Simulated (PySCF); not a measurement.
**Two runs on C3H7NSi**

System: C3H7NSi.
Method of the first run: TDDFT LDA/def2-SVPD, vertical, gas phase, core orbitals frozen in the response (PySCF 2.14.0).

The geometry comes from this level: PBE0-D3(BJ)/def2-SVP. Text and figures count atoms from 1; the logs count them from 0 in places.

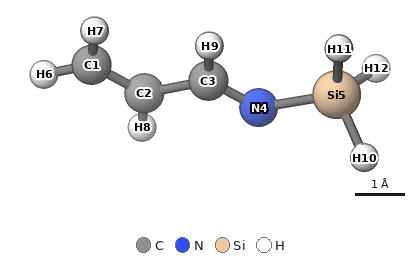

Fig. 1: The input geometry (ball-and-stick view, seen at a tilt; atoms are numbered from 1 in the order of the input). Bond lengths as drawn: C–C 1.34 to 1.46 Å, C–H 1.09 to 1.12 Å, C–N 1.27 Å, H–Si 1.49 to 1.50 Å and N–Si 1.75 Å.

## Input file, the first run
```
{"job": {"kind": "uv", "xc": "LDA", "basis": "def2-SVPD", "ip": true}, "charge": 0, "multiplicity": 1}
C     -2.463392     0.839683     0.448685
C     -1.615129    -0.068057    -0.049784
C     -0.163644     0.081200     0.050469
N      0.646146    -0.777140    -0.420999
Si     2.388390    -0.661743    -0.349264
H     -3.546599     0.721091     0.369410
H     -2.094940     1.737592     0.956276
H     -1.967914    -0.969972    -0.559911
H      0.168696     1.008193     0.573488
H      2.915998    -1.871207     0.346678
H      2.858253     0.569151     0.375441
H      2.917695    -0.639284    -1.744205
```

The first line tells a small driver script what to run in PySCF; the rest is the geometry in Å.

Launched with:
```bash
OMP_NUM_THREADS=1 python <driver script> task.json out
```

Hardware: 1 CPU thread, shared host.

## Output (the first run)
```
coarse grid: 10288 points
cycle   1  E = -459.6742114127  dE =  2.354e-01  |g| = 4.812e-01  |ddm| = 5.199e+00
cycle   2  E = -459.4339526235  dE =  2.403e-01  |g| = 1.076e+00  |ddm| = 4.465e+00
cycle   3  E = -459.7112995436  dE = -2.773e-01  |g| = 3.029e-01  |ddm| = 3.544e+00
cycle   4  E = -459.7354906449  dE = -2.419e-02  |g| = 5.878e-02  |ddm| = 5.002e-01
cycle   5  E = -459.7361692479  dE = -6.786e-04  |g| = 4.035e-02  |ddm| = 1.264e-01
cycle   6  E = -459.7366151744  dE = -4.459e-04  |g| = 9.628e-03  |ddm| = 5.345e-02
cycle   7  E = -459.7366440662  dE = -2.889e-05  |g| = 1.712e-03  |ddm| = 2.051e-02
cycle   8  E = -459.7366449314  dE = -8.652e-07  |g| = 5.692e-04  |ddm| = 3.737e-03
final grid: 94152 points
cycle   9  E = -459.8171360329  dE = -2.364e-05  |g| = 3.184e-03  |ddm| = 9.930e-02
cycle  10  E = -459.8171283839  dE =  7.649e-06  |g| = 6.569e-03  |ddm| = 1.745e-02
cycle  11  E = -459.8171375973  dE = -9.213e-06  |g| = 1.878e-03  |ddm| = 1.408e-02
cycle  12  E = -459.8171384739  dE = -8.766e-07  |g| = 3.520e-04  |ddm| = 3.423e-03
cycle  13  E = -459.8171384955  dE = -2.155e-08  |g| = 2.604e-04  |ddm| = 8.743e-04
cycle  14  E = -459.8171385150  dE = -1.950e-08  |g| = 2.946e-05  |ddm| = 3.242e-04
cycle  15  E = -459.8171385152  dE = -2.531e-10  |g| = 7.321e-06  |ddm| = 8.095e-05
converged SCF energy = -459.8171385152

Static polarisability (au): isotropic 84.931, principal 56.061 69.760 128.971

Singlet excitations
state   eV       nm        f      main configurations
  1   3.1812    389.7   0.00009   H->L 1.00
  2   5.2135    237.8   0.41928   H-1->L 0.67, H-3->L 0.25
  3   5.3392    232.2   0.00230   H-2->L 0.99
  4   5.6257    220.4   0.06947   H->L+1 0.95
  5   5.7002    217.5   0.00005   H->L+2 0.99
  6   5.9141    209.6   0.17116   H-3->L 0.62, H-1->L 0.21, H-1->L+2 0.08
  7   6.2928    197.0   0.00514   H->L+3 0.89
  8   6.4018    193.7   0.07465   H->L+4 0.93
  9   6.4694    191.6   0.00027   H-4->L 0.96
 10   6.5667    188.8   0.00208   H->L+5 0.91

Triplet excitations (Tamm-Dancoff, eV): 2.8111 3.5611 5.1416 5.2250
Vertical ionisation energy (delta-SCF) = 9.1317 eV
Vertical electron affinity (delta-SCF) = 0.1685 eV
```

The second run used a changed input.

## The two runs side by side

| quantity | the first run | the second run |
| --- | --- | --- |
| outcome | converged | converged |
| total energy (hartree) | −459.817139 | −462.562021 |
| HOMO (eV) | −5.93 | −6.99 |
| LUMO (eV) | −2.95 | −1.95 |
| dipole moment (D) | 1.90 | 2.02 |
| lowest excitation (eV) | 3.18 | 3.67 |
| SCF iterations | 15 | 13 |
| strongest computed line (eV) | 5.21 | 5.72 |
| basis functions | 160 | 160 |
| wall time (shared host) | 76 s | 1.8 min |

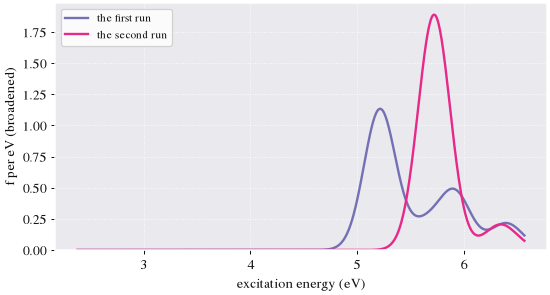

Fig. 2: Absorption of the two runs from their computed states, each broadened by a Gaussian of 0.35 eV full width; the range ends where the shorter list of states ends.

Which change of the input explains these differences?

The change (lines with − go, lines with + come):
```diff
-"xc": "LDA"
+"xc": "B3LYP"
```

The total energies belong to different methods, so their difference says nothing on which is more stable or more accurate. The HOMO goes from −5.93 to −6.99 eV. The LUMO goes from −2.95 to −1.95 eV. The dipole moment goes from 1.90 to 2.02 D. The lowest excitation goes from 3.18 to 3.67 eV. The strongest computed line goes from 5.21 to 5.72 eV (the strongest in each run, whichever transition that is). The functional changes from LDA to B3LYP. Exact exchange removes part of the self-interaction error of semilocal functionals, which pushes filled and empty levels apart. The SCF takes 13 iterations against 15.

## Output (the second run)
```
coarse grid: 10288 points
cycle   1  E = -462.4470115467  dE =  2.901e-01  |g| = 4.399e-01  |ddm| = 5.099e+00
cycle   2  E = -462.3324555769  dE =  1.146e-01  |g| = 8.187e-01  |ddm| = 3.361e+00
cycle   3  E = -462.4902326677  dE = -1.578e-01  |g| = 1.370e-01  |ddm| = 2.459e+00
cycle   4  E = -462.4949984665  dE = -4.766e-03  |g| = 3.606e-02  |ddm| = 2.565e-01
cycle   5  E = -462.4953423862  dE = -3.439e-04  |g| = 1.256e-02  |ddm| = 7.051e-02
cycle   6  E = -462.4953822202  dE = -3.983e-05  |g| = 3.403e-03  |ddm| = 1.869e-02
cycle   7  E = -462.4953854917  dE = -3.272e-06  |g| = 2.388e-04  |ddm| = 5.285e-03
final grid: 94152 points
cycle   8  E = -462.5620176425  dE = -1.749e-05  |g| = 3.548e-03  |ddm| = 9.628e-02
cycle   9  E = -462.5620155502  dE =  2.092e-06  |g| = 4.658e-03  |ddm| = 2.048e-02
cycle  10  E = -462.5620208467  dE = -5.296e-06  |g| = 1.149e-03  |ddm| = 1.156e-02
cycle  11  E = -462.5620211634  dE = -3.167e-07  |g| = 1.458e-04  |ddm| = 2.209e-03
cycle  12  E = -462.5620211694  dE = -5.921e-09  |g| = 3.624e-05  |ddm| = 3.639e-04
cycle  13  E = -462.5620211698  dE = -4.518e-10  |g| = 4.304e-06  |ddm| = 9.451e-05
converged SCF energy = -462.5620211698

Static polarisability (au): isotropic 80.624, principal 53.850 66.325 121.698

Singlet excitations
state   eV       nm        f      main configurations
  1   3.6671    338.1   0.00007   H->L 0.99
  2   5.7212    216.7   0.70397   H-1->L 0.93
  3   6.3417    195.5   0.07453   H->L+1 0.95
  4   6.4948    190.9   0.00337   H-3->L 0.95
  5   6.5401    189.6   0.00010   H->L+3 0.97
  6   6.7353    184.1   0.00084   H-2->L 0.86
  7   6.9578    178.2   0.01151   H->L+2 0.76, H->L+4 0.10
  8   7.1040    174.5   0.05244   H->L+4 0.87, H->L+2 0.10
  9   7.1121    174.3   0.00681   H-1->L+1 0.97
 10   7.2967    169.9   0.00071   H-4->L 0.62, H->L+6 0.34

Triplet excitations (Tamm-Dancoff, eV): 3.1875 3.4261 5.3267 6.0885
Vertical ionisation energy (delta-SCF) = 9.1127 eV
Vertical electron affinity (delta-SCF) = -0.0524 eV
```

Hardware used for the timed runs behind this: one thread of Arm Neoverse N1. The machines were shared with other jobs.
